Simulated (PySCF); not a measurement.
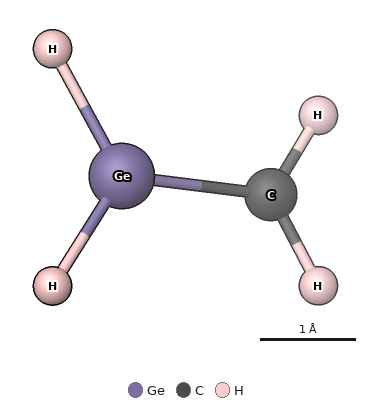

*The structure as given in the input (ball-and-stick view, seen at a tilt). Sticks mark near contacts.*

Bond lengths as drawn: C–Ge 1.77 Å, C–H 1.08 Å and Ge–H 1.53 Å.

# Run report: CH4Ge, frequency calculation

System: CH4Ge.
Method: RKS PBE0-D4/def2-TZVP, density fitting (PySCF 2.14.0).

The geometry comes from this level: PBE0-D4/def2-TZVP.

## Output
```
Vibrations: 393.33 458.28 727.76 749.21 812.66 845.00 879.87 1384.84 2197.58 2210.21 3174.98 3281.36 cm⁻¹, zero-point energy 1.061001 eV
Total energy -57610.511921 eV, <S^2> 0.0000
```

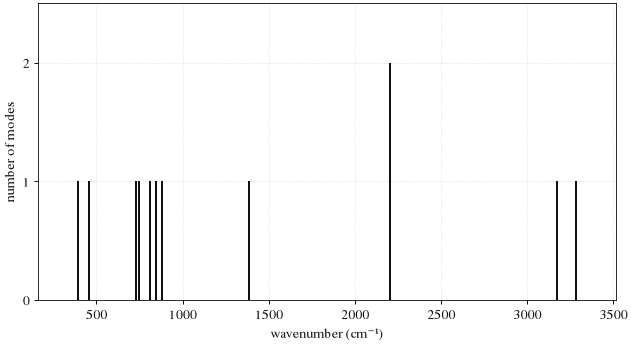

*Harmonic vibrational wavenumbers from the force constants; neighbouring modes closer than 13 cm⁻¹ are counted in one stick.*

12 modes from 393 to 3281 cm⁻¹, none imaginary.

This output came from the following input.

## Input file
```python
import json, numpy as np
from pyscf import gto, scf, dft, mp, cc
EV, BOHR = 27.211386245988, 0.529177210903
mol = gto.M(atom="""
Ge -1.094077 0.576020 0.417751
C 0.082271 0.366739 -0.886071
H -0.953861 1.656378 1.486195
H -2.327965 -0.310031 0.562114
H 0.951375 1.006158 -0.970412
H -0.035705 -0.406390 -1.634183
""", basis="def2-tzvp", charge=0, spin=0, max_memory=8670, verbose=0)
def mean_field(mol, dm=None):
    mf = dft.RKS(mol, xc="pbe0").density_fit()
    mf.conv_tol = 1e-9; mf.grids.level = 4
    mf.kernel(dm0=dm)
    if not mf.converged: mf = mf.newton().run(mf.mo_coeff, mf.mo_occ)
    assert mf.converged
    return mf
def d4(mol):
    from pyscf.dispersion.dftd4 import DFTD4Dispersion
    real = gto.M(atom=[(mol.atom_pure_symbol(i), mol.atom_coord(i)) for i in range(6)], unit='B', charge=mol.charge, spin=None, basis='def2-svp', verbose=0)
    r = DFTD4Dispersion(real, xc="pbe0", atm=True).get_dispersion(grad=True); return r["energy"], r["gradient"]
def energy_and_gradient(mol, dm=None):
    mf = mean_field(mol, dm); e, g = d4(mol)
    return mf, (mf.e_tot + e) * EV, (mf.nuc_grad_method().kernel()[:6] + g) * EV / BOHR
out = {}
from pyscf.hessian import thermo
mf = mean_field(mol); n = mol.natm; h = mf.Hessian().kernel(); x0 = mol.atom_coords()
for i in range(n):
    for a in range(3):
        g = []
        for s in (1, -1):
            x = x0.copy(); x[i, a] += s * 0.005; g.append(d4(mol.set_geom_(x, unit='B', inplace=False))[1])
        h[i, :, a, :] += (g[0] - g[1]) / 0.01
for i in range(n): h[i, i] -= h[i].sum(0)  # translational sum rule: the analytic Hessian lacks the grid's response
w = thermo.harmonic_analysis(mol, h, imaginary_freq=False)['freq_wavenumber']; r = w[w > 0] * 1.239842e-4; T = [298.15, 498.15, 698.15, 898.15]
print("Vibrations: " + " ".join(f"{a:.2f}" for a in w) + f" cm⁻¹, zero-point energy {r.sum() / 2:.6f} eV")
A = [r.sum() / 2 + 8.617333e-5 * t * np.log(1 - np.exp(-r / 8.617333e-5 / t)).sum() for t in T]
out.update(energy=(mf.e_tot + d4(mol)[0]) * EV, converged=True, hessian=(h.transpose(0, 2, 1, 3).reshape(3 * n, -1) * EV / BOHR**2).round(5).tolist(), temperatures=T, free_energy=A)
out['s2'] = mf.spin_square()[0]; out['nelec'] = mol.nelec
print(f"Total energy {out['energy']:.6f} eV, <S^2> {out['s2']:.4f}")
json.dump(out, open("out.json", "w"), default=float)
```

Launched with:
```bash
OMP_NUM_THREADS=4 python run.py
```

## Results in brief

```tsv
quantity	value
outcome	converged
total energy	−57610.5119 eV
hardware	4 threads of Arm Neoverse V2, 23 GiB of memory available, shared host
wall time	49 s (CPU time 2.9 min)
peak memory	1.4 GiB
```
